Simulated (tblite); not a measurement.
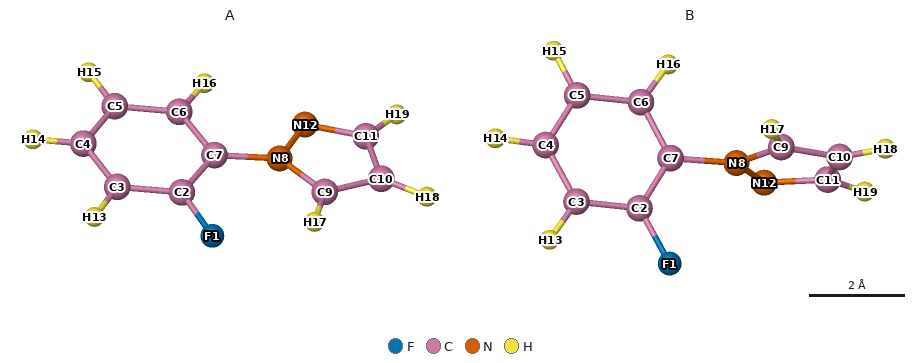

Two geometries of C9H7FN2, drawn at one scale. One is the start of a relaxation, the other its converged end. The picture is a ball-and-stick view, seen at a tilt.

All numbers below come from GFN2-xTB geometry optimisation, gas phase in tblite 0.8.0. 

### Which of the two is the end point?

Structure A is the relaxed one. The largest move after the best rigid fit is that of H17, 1.98 Å. By element the largest moves are H 1.98 Å, N 1.26 Å, F 1.05 Å, C 0.95 Å. Near-neighbour distances that change, for instance: C11–N12 1.353 → 1.312 Å, C7–N8 1.428 → 1.395 Å, C9–H17 1.100 → 1.069 Å, N8–N12 1.321 → 1.340 Å. Bond angles that change, for instance: C7–N8–N12 129.0° → 119.0°, N12–C11–H19 129.5° → 120.3°, C7–N8–C9 121.7° → 129.9°. Groups turn about C7–N8 by about 80°. After 133 geometry steps the energy has fallen by 0.542 eV. Cost: 0.88 s on 1 thread of Arm Neoverse V2, on a shared host.
